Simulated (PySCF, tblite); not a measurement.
**C₆H₁₂B₂ClF: geometry, infrared bands and NMR shifts**

Aim: predict the infrared bands and NMR shifts of C₆H₁₂B₂ClF (`CCB[C@@H]1CB(Cl)C[C@@H]1F`).

Programs: tblite 0.8.0 and PySCF 2.14.0, with density-fitted response routines of our own. Each step states its level of theory. These are calculated values for one molecule in the gas phase, unless marked as measured. Atoms are numbered from 0 throughout.

## 1. The molecule as given

22 atoms, charge 0, multiplicity 1; geometry from: force field or distance geometry start.

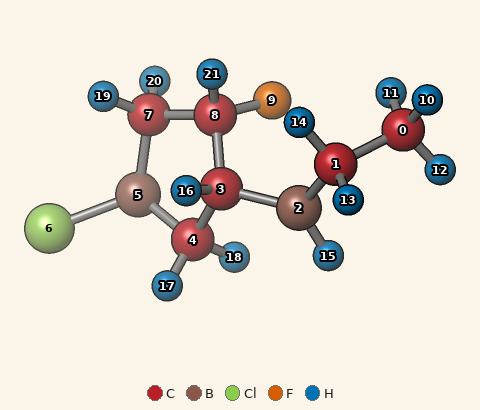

The starting geometry (carbon red, boron brown, chlorine green, fluorine orange, hydrogen blue), atoms numbered.

## 2. Optimising the geometry with GFN2-xTB

Job settings and geometry (Å):

```
{"job": {"kind": "relax", "xc": "GFN2-xTB", "basis": "xTB"}, "charge": 0, "multiplicity": 1}
C      3.045300     0.782100     0.362300
C      2.268100    -0.527100     0.434300
B      1.101600    -0.579100    -0.625100
C     -0.436000    -0.725500    -0.170200
C     -1.408300    -0.853500    -1.330000
B     -2.770900    -0.304700    -0.750200
Cl    -4.321800    -1.268500    -0.959400
C     -2.455700     0.408400     0.636400
C     -0.931700     0.431400     0.707400
F     -0.486500     1.648500     0.215700
H      3.851200     0.782200     1.113000
H      2.357700     1.637600     0.581000
H      3.480700     0.916000    -0.635100
H      2.971000    -1.376100     0.242700
H      1.852100    -0.643500     1.468100
H      1.356600    -0.519200    -1.766700
H     -0.499500    -1.664100     0.444100
H     -1.506700    -1.911900    -1.672800
H     -1.112600    -0.199900    -2.185000
H     -2.874700    -0.203700     1.468400
H     -2.896000     1.433500     0.661100
H     -0.594100     0.326600     1.759200
```

Launch:

```console
$ OMP_NUM_THREADS=1 python probes_run.py task.json out
```

One launch serves the whole session: the jobs run in the order shown.

Log:

```text
step      E/eV     max force
  0    -835.83964    2.395
  1    -836.07793    1.788
  2    -836.22420    0.774
  3    -836.26130    0.565
  4    -836.28776    0.461
  5    -836.30199    0.344
  6    -836.31959    0.333
  7    -836.33271    0.365
  8    -836.34579    0.286
  9    -836.35620    0.202
 10    -836.36496    0.225
 11    -836.37348    0.238
 12    -836.38312    0.267
 13    -836.39150    0.188
 14    -836.39644    0.141
 15    -836.39916    0.134
 16    -836.40148    0.115
 17    -836.40362    0.105
 18    -836.40516    0.080
 19    -836.40616    0.076
 20    -836.40703    0.072
 21    -836.40799    0.077
 22    -836.40893    0.078
 23    -836.40964    0.058
 24    -836.41021    0.061
 25    -836.41087    0.063
 26    -836.41169    0.086
 27    -836.41249    0.071
 28    -836.41319    0.087
 29    -836.41392    0.102
 30    -836.41494    0.098
 31    -836.41634    0.125
 32    -836.41781    0.101
 33    -836.41894    0.069
 34    -836.41987    0.077
 35    -836.42087    0.086
 36    -836.42194    0.099
 37    -836.42285    0.069
 38    -836.42356    0.067
 39    -836.42424    0.066
 40    -836.42496    0.079
 41    -836.42563    0.065
 42    -836.42619    0.048
 43    -836.42674    0.049
 44    -836.42740    0.064
 45    -836.42812    0.072
 46    -836.42874    0.056
 47    -836.42918    0.043
 48    -836.42952    0.043
 49    -836.42977    0.046
 50    -836.42997    0.036
 51    -836.43013    0.031
 52    -836.43028    0.027
 53    -836.43042    0.035
 54    -836.43053    0.025
 55    -836.43059    0.018
 56    -836.43064    0.016
 57    -836.43069    0.015
 58    -836.43072    0.013
 59    -836.43075    0.012
 60    -836.43079    0.018
 61    -836.43083    0.020
 62    -836.43086    0.012
 63    -836.43089    0.011
 64    -836.43092    0.012
 65    -836.43094    0.018
 66    -836.43097    0.015
 67    -836.43099    0.009
```

Step by step: (not every step is listed)

```tsv
step	energy from step 0 (eV)	largest force (eV/Å)
0	0.0000	2.3953
1	-0.2383	1.7879
2	-0.3846	0.7743
3	-0.4217	0.5653
4	-0.4481	0.4607
5	-0.4624	0.3442
6	-0.4799	0.3334
7	-0.4931	0.3647
8	-0.5061	0.2859
13	-0.5519	0.1881
18	-0.5655	0.0803
23	-0.5700	0.0578
28	-0.5735	0.0868
33	-0.5793	0.0691
38	-0.5839	0.0669
43	-0.5871	0.0489
48	-0.5899	0.0432
53	-0.5908	0.0350
58	-0.5911	0.0130
62	-0.5912	0.0122
63	-0.5912	0.0106
64	-0.5913	0.0119
65	-0.5913	0.0182
66	-0.5913	0.0149
67	-0.5913	0.0088
```

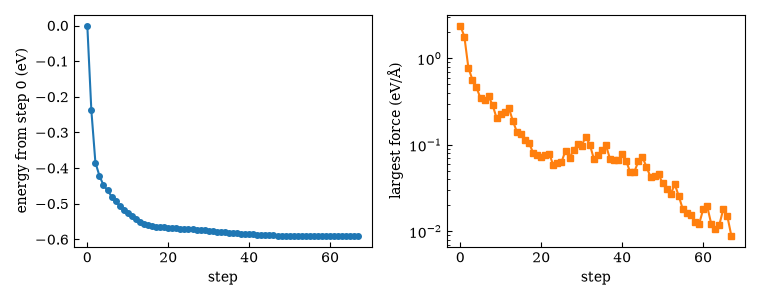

Energy and largest force along the relaxation.

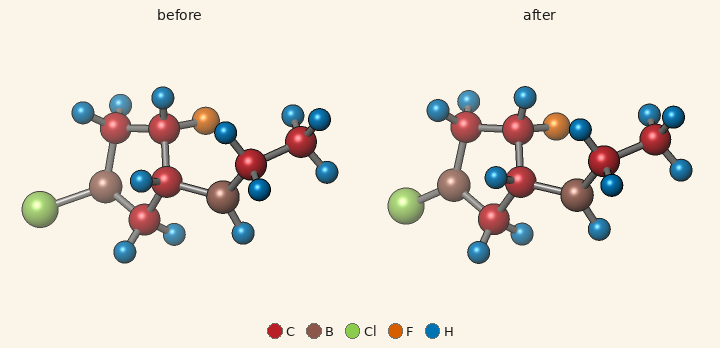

Before and after, at one scale.

Distances of close pairs at the start and the end, largest changes first:

```tsv
bond	before (Å)	after (Å)	change (Å)
B5–Cl6	1.838	1.694	-0.144
C0–H11	1.119	1.087	-0.032
C1–H14	1.120	1.092	-0.028
C3–C4	1.519	1.547	+0.028
C4–H17	1.117	1.090	-0.027
C3–H16	1.124	1.097	-0.027
C7–H20	1.116	1.090	-0.025
B2–C3	1.610	1.585	-0.025
```

The end geometry stands in the next job.

## 3. Vibrational analysis with GFN2-xTB

Job settings and geometry (Å):

```
{"job": {"kind": "ir", "xc": "GFN2-xTB", "basis": "xTB"}, "charge": 0, "multiplicity": 1}
C      3.058780     0.797242     0.379691
C      2.234355    -0.495790     0.467614
B      1.098664    -0.559673    -0.624328
C     -0.408016    -0.778024    -0.184484
C     -1.467153    -0.972301    -1.295053
B     -2.821466    -0.468742    -0.652653
Cl    -4.380818    -0.682212    -1.278246
C     -2.459436     0.278040     0.702847
C     -0.932819     0.410264     0.648692
F     -0.619641     1.602456     0.008977
H      3.849142     0.803936     1.127627
H      2.418582     1.659999     0.546144
H      3.510768     0.896163    -0.603678
H      2.918913    -1.334426     0.302902
H      1.860422    -0.601102     1.488552
H      1.378594    -0.425250    -1.753321
H     -0.470264    -1.638209     0.492983
H     -1.458310    -1.992933    -1.676607
H     -1.211078    -0.333676    -2.145194
H     -2.736009    -0.317500     1.575055
H     -2.916562     1.258530     0.839662
H     -0.457059     0.482803     1.631969
```

Log:

```text
mode    cm-1     km/mol
  1     -17.6      0.40
  2      36.0      0.28
  3      64.6      2.14
  4      89.2      1.12
  5     118.9      0.62
  6     191.1      1.23
  7     214.8      3.62
  8     238.1      1.03
  9     275.6      0.84
 10     305.9      0.25
 11     319.2      2.22
 12     373.6      0.80
 13     426.1      5.33
 14     463.8      7.73
 15     587.6      1.73
 16     649.2     19.81
 17     728.5      8.61
 18     742.0      4.46
 19     776.7     72.59
 20     820.3     11.34
 21     859.3     14.02
 22     893.8     30.88
 23     927.1     84.46
 24     964.8      6.52
 25     972.7    113.80
 26    1011.3     23.06
 27    1018.7     18.71
 28    1036.1     35.30
 29    1058.9     27.06
 30    1060.9     87.15
 31    1077.4     27.89
 32    1092.8     49.22
 33    1124.0    105.61
 34    1146.8     12.45
 35    1196.7      6.61
 36    1208.4    179.39
 37    1223.5      4.95
 38    1235.9      0.85
 39    1271.1     33.60
 40    1299.1      2.51
 41    1304.7     34.71
 42    1310.5     27.69
 43    1409.9      0.10
 44    1430.0     16.48
 45    1446.6     17.46
 46    1486.6      1.87
 47    1503.4      2.75
 48    1510.0      2.98
 49    2639.3    103.41
 50    2913.5     21.13
 51    2929.1     51.32
 52    2938.2     35.21
 53    2956.3     16.11
 54    2974.2      6.80
 55    2975.9     57.28
 56    3001.7     28.71
 57    3003.7     14.70
 58    3021.4     55.17
 59    3040.6     39.86
 60    3045.6     28.28
```

Which atoms move in the most intense modes:

```tsv
cm⁻¹	km/mol	atoms
777	72.6	B2 19 %, H15 17 %, H13 15 %, C1 11 %
927	84.5	C8 21 %, F9 19 %, H19 12 %
973	113.8	B5 43 %
1061	87.2	B5 34 %, C1 12 %
1124	105.6	H20 21 %, C8 18 %, C3 17 %, H19 16 %
1208	179.4	H21 18 %, H18 16 %, C8 12 %
2639	103.4	H15 92 %
2976	57.3	H14 84 %
```

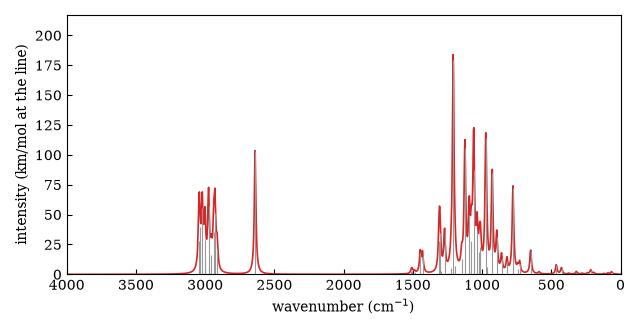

The infrared spectrum from these modes, unscaled. Lines are broadened to a width of 14 cm⁻¹ (Lorentzian).

## 4. Nuclear shieldings: PBE0/pcSseg-1

Same as in step 3 but for these lines:

```diff
@@ -1,2 +1,2 @@
-{"job": {"kind": "ir", "xc": "GFN2-xTB", "basis": "xTB"}, "charge": 0, "multiplicity": 1}
+{"job": {"kind": "nmr", "xc": "PBE0", "basis": "pcSseg-1"}, "charge": 0, "multiplicity": 1}
 C      3.058780     0.797242     0.379691
```

Level: GIAO PBE0/pcSseg-1 NMR shielding, non-relativistic, gas phase.

Log:

```text
coarse grid: 18840 points
cycle   1  E = -844.8263912370  dE =  1.106e+00  |g| = 6.437e-01  |ddm| = 4.077e+00
cycle   2  E = -844.7976763605  dE =  2.871e-02  |g| = 7.953e-01  |ddm| = 1.150e+00
cycle   3  E = -844.9176024326  dE = -1.199e-01  |g| = 8.777e-02  |ddm| = 6.474e-01
cycle   4  E = -844.9187213098  dE = -1.119e-03  |g| = 3.716e-02  |ddm| = 9.040e-02
cycle   5  E = -844.9189784297  dE = -2.571e-04  |g| = 6.752e-03  |ddm| = 3.363e-02
cycle   6  E = -844.9189877836  dE = -9.354e-06  |g| = 2.317e-03  |ddm| = 8.486e-03
final grid: 177480 points
cycle   7  E = -844.9803053789  dE = -6.635e-05  |g| = 1.177e-02  |ddm| = 3.871e-02
cycle   8  E = -844.9802821625  dE =  2.322e-05  |g| = 1.575e-02  |ddm| = 2.380e-02
cycle   9  E = -844.9803395503  dE = -5.739e-05  |g| = 1.475e-03  |ddm| = 1.366e-02
cycle  10  E = -844.9803399050  dE = -3.548e-07  |g| = 3.877e-04  |ddm| = 1.399e-03
cycle  11  E = -844.9803399306  dE = -2.556e-08  |g| = 7.477e-05  |ddm| = 3.232e-04
cycle  12  E = -844.9803399316  dE = -1.042e-09  |g| = 2.502e-05  |ddm| = 9.990e-05
cycle  13  E = -844.9803399318  dE = -1.462e-10  |g| = 5.880e-06  |ddm| = 2.798e-05
converged SCF energy = -844.9803399318

GIAO shielding tensors (ppm)
atom      isotropic    diamagn.    paramagn.     s11        s22        s33       span
  0 C      177.338     245.847     -68.509    166.740    178.622    186.652     19.912
  1 C      161.203     253.278     -92.076    140.890    165.909    176.808     35.918
  2 B        5.687     189.663    -183.976    -63.835    -27.777    108.673    172.508
  3 C      135.031     254.722    -119.691    107.558    139.591    157.945     50.386
  4 C      151.960     250.976     -99.016    134.038    149.783    172.059     38.021
  5 B       15.644     190.568    -174.924    -45.554      4.429     88.056    133.610
  6 Cl     703.562    1145.856    -442.294    404.070    633.169   1073.446    669.376
  7 C      145.145     254.647    -109.501    131.909    139.699    163.828     31.920
  8 C       82.146     244.416    -162.271     50.228     75.838    120.370     70.142
  9 F      371.228     477.954    -106.727    300.782    382.519    430.383    129.601
 10 H       30.328      27.402       2.925     25.849     27.782     37.353     11.504
 11 H       30.720      31.062      -0.342     25.407     30.660     36.094     10.687
 12 H       30.426      28.744       1.681     26.355     28.047     36.876     10.521
 13 H       30.413      30.316       0.096     25.816     29.071     36.352     10.536
 14 H       29.850      34.605      -4.755     26.781     29.323     33.446      6.665
 15 H       23.740      31.821      -8.080     16.428     26.703     28.090     11.662
 16 H       29.914      34.871      -4.958     24.872     30.619     34.250      9.378
 17 H       29.885      29.892      -0.007     25.574     29.481     34.602      9.028
 18 H       29.666      30.634      -0.968     25.188     28.848     34.962      9.774
 19 H       30.210      29.891       0.319     25.789     29.047     35.793     10.004
 20 H       29.833      29.610       0.222     25.823     29.341     34.335      8.512
 21 H       25.709      33.422      -7.713     24.003     25.557     27.567      3.563
```

Wall time 2 min (1 thread of Arm Neoverse N1, shared host); peak memory 1.1 GiB.

The references, computed at this level on geometries of the same kind, shield at (ppm): ¹H TMS 31.72, ¹³C TMS 186.9, ¹⁹F CFCl3 170.9, ¹¹B BF3·OEt2 100.1, ³⁵Cl HCl 950. Their shielding less the atom's gives the shift. The references are single molecules in the gas phase, so shifts against H2O, NH3, PH3, H3PO4 or CFCl3 are not on the usual liquid scales and can be off by tens of ppm. Atoms listed in one row are averaged.

```tsv
atoms	environment	σ (ppm)	δ (ppm)	δ scaled to CDCl3
C8	sp3 CH bonded to F	82.1	104.8	100.3
C3	sp3 CH bonded to B	135.0	51.9	48.7
C7	sp3 CH2 bonded to B	145.1	41.8	38.9
C4	sp3 CH2 bonded to B	152.0	35.0	32.2
C1	sp3 CH2 bonded to B	161.2	25.7	23.2
C0	methyl carbon	177.3	9.6	7.4
H15	hydrogen on a boron bonded to 2 C	23.74	7.98	–
H21	hydrogen on an sp3 CH bonded to F	25.71	6.01	5.77
H18	hydrogen on an sp3 CH2 bonded to B	29.67	2.05	2.04
H20	hydrogen on an sp3 CH2 bonded to B	29.83	1.88	1.88
H14	hydrogen on an sp3 CH2 bonded to B	29.85	1.87	1.87
H17	hydrogen on an sp3 CH2 bonded to B	29.89	1.83	1.83
H16	hydrogen on an sp3 CH bonded to B	29.91	1.80	1.81
H19	hydrogen on an sp3 CH2 bonded to B	30.21	1.51	1.53
H13	hydrogen on an sp3 CH2 bonded to B	30.41	1.30	1.33
H10, H11, H12	hydrogen on a methyl carbon	30.49	1.23	1.26
B2	boron bonded to 2 C, H	5.7	94.4	–
B5	boron bonded to 2 C, Cl, in a 5-membered ring	15.6	84.4	–
Cl6	chlorine bonded to B	704	246	–
F9	fluorine on an sp3 carbon	371.2	-200.3	–
```

The scaled column applies a straight-line fit of computed shieldings to shifts measured in CDCl3, with any fitted terms for Cl, Br or S neighbours, and one for carbons that bear F (root-mean-square error 0.16 ppm for H, 1.9 ppm for C).

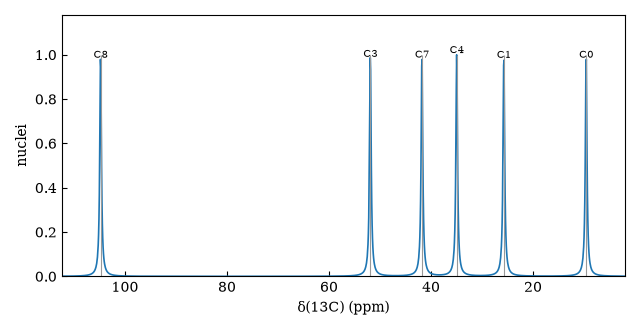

¹³C lines at the computed shifts, without couplings. Lines are broadened to a width of 0.38 ppm (Lorentzian).

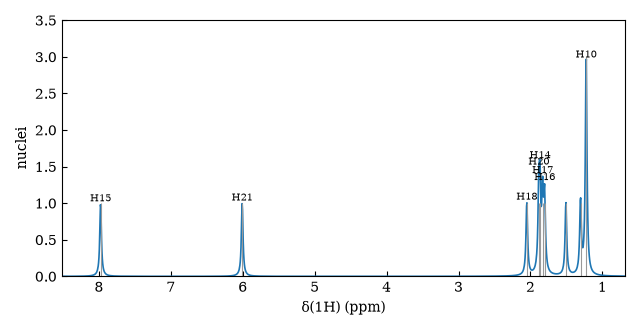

¹H lines at the computed shifts, without couplings. Lines are broadened to a width of 0.03 ppm (Lorentzian).

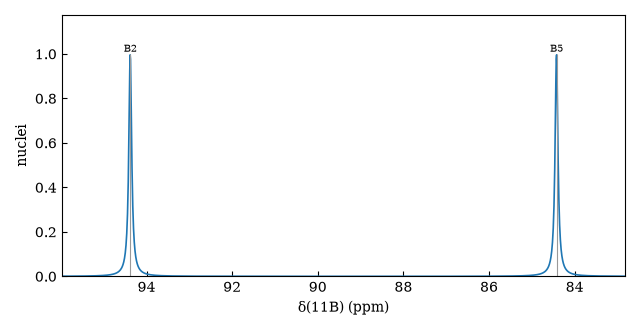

¹¹B lines at the computed shifts, without couplings. Lines are broadened to a width of 0.08 ppm (Lorentzian).

Charges from the same density, by scheme (e):

```tsv
atoms	Mulliken	IAO	Hirshfeld	ESP fit
C0	-0.30	-0.40	-0.11	-0.13
C1	-0.49	-0.40	-0.14	0.04
B2	0.46	0.22	0.18	-0.01
C3	-0.49	-0.26	-0.10	0.40
C4	-0.37	-0.42	-0.16	-0.48
B5	0.50	0.23	0.18	0.45
Cl6	-0.19	-0.03	-0.05	-0.17
C7	-0.40	-0.44	-0.16	-0.58
C8	0.17	0.20	0.07	0.30
F9	-0.34	-0.34	-0.11	-0.26
```

IAO charges:

C0 -0.40; C1 -0.40; B2 0.22; C3 -0.26; C4 -0.42; B5 0.23; Cl6 -0.03; C7 -0.44; C8 0.20; F9 -0.34; H10 0.14; H11 0.14; H12 0.14; H13 0.16; H14 0.13; H15 0.00; H16 0.15; H17 0.15; H18 0.17; H19 0.17; H20 0.17; H21 0.13

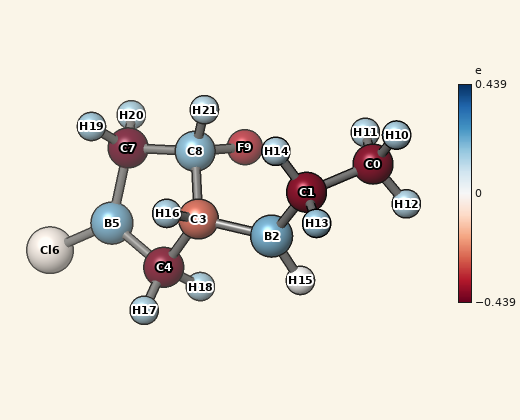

IAO charges, as colours on the atoms.

Mayer bond orders: C0–C1 1.05, C1–B2 1.00, B2–C3 0.92, C3–C4 1.00, C4–B5 1.02, B5–Cl6 1.20, B5–C7 0.98, C7–C8 1.03, C8–F9 0.85, C8–C3 1.00.

Ring of atoms C3, C4, B5, C7, C8: NICS(0) 1.9, NICS(1) -2.0, NICS(1)zz -1.0 ppm (means of both faces).

The fields below are evaluated on a grid from the run's orbitals.

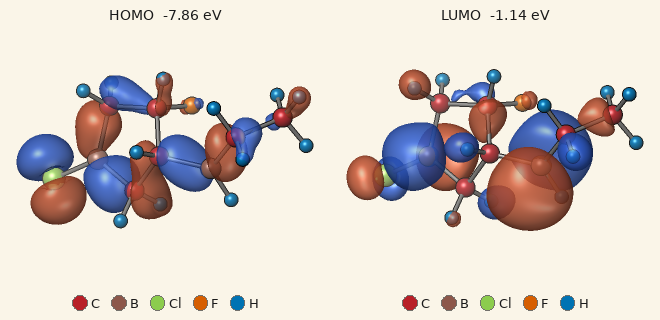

PBE0/pcSseg-1 orbitals near the gap, drawn at the value that encloses 70 % of each; the two colours are the two signs.

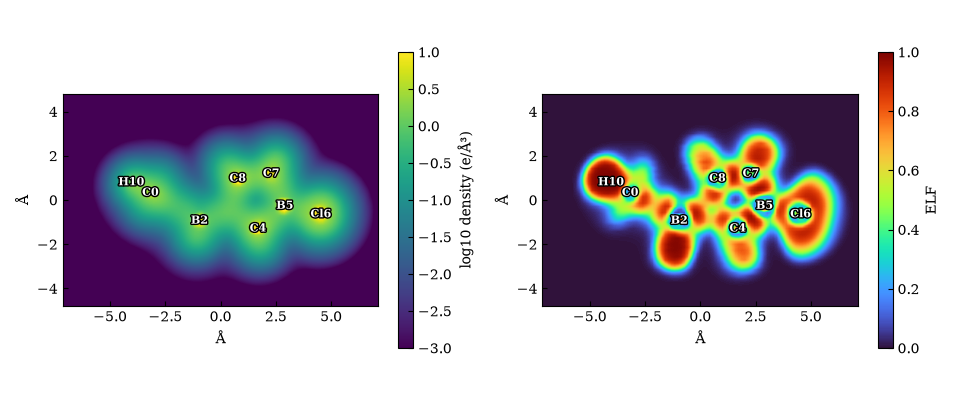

Density (left) and ELF (right) in a plane through or near 8 of the atoms.

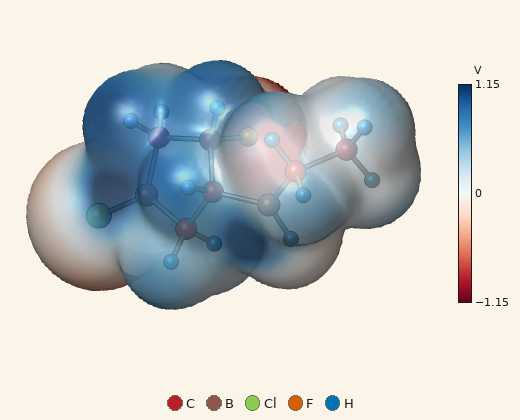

The potential that a unit positive charge feels on the 0.002 e/bohr³ surface, from -0.96 V near F9 to 1.15 V near B2.

## 5. Outcome

| quantity | value |
| --- | --- |
| strongest single infrared mode (GFN2-xTB) | 1208 cm⁻¹, 179 km/mol |
| zero-point energy (GFN2-xTB) | 108.6 kcal/mol |
| ¹³C shifts against TMS (PBE0/pcSseg-1) | 104.8, 51.9, 41.8, 35.0, 25.7, 9.6 ppm |
| ¹H shifts against TMS (PBE0/pcSseg-1, means over atoms taken as alike) | 7.98, 6.01, 2.05, 1.88, 1.87, 1.83, 1.80, 1.51, 1.30, 1.23 ppm |
| ¹¹B shifts against BF3·OEt2 (PBE0/pcSseg-1) | 94.4, 84.4 ppm |
| ³⁵Cl shifts against HCl (PBE0/pcSseg-1) | 246 ppm |
| ¹⁹F shifts against CFCl3 (PBE0/pcSseg-1) | -200.3 ppm |
| surface potential, least and greatest | -0.96 V and 1.15 V |

**Reading.** Over 67 steps the energy fell by 0.591 eV; of the close pairs, B5–Cl6 changed most, 1.838 to 1.694 Å. The lowest mode is slightly imaginary (18i cm⁻¹), a soft motion within the noise of the Hessian, so the minimum is not strictly shown. The strongest single mode, at 1208 cm⁻¹, is spread over several atoms, H21, H18, C8 among them. Unscaled tight-binding wavenumbers are off by several per cent, some by more. Its intensities can rank the bands wrongly. C8 (sp3 CH bonded to F) lies farthest downfield among carbon, at 104.8 ppm; deshielded by the electronegative neighbour. At PBE0/pcSseg-1: The widest tensor belongs to Cl6: span 669 ppm, with a paramagnetic part of -442 ppm. At PBE0/pcSseg-1, counted by nearest atom on the grid, the HOMO lies on Cl6 25 %; C4 14 %, the LUMO on B2 34 %; B5 20 %.
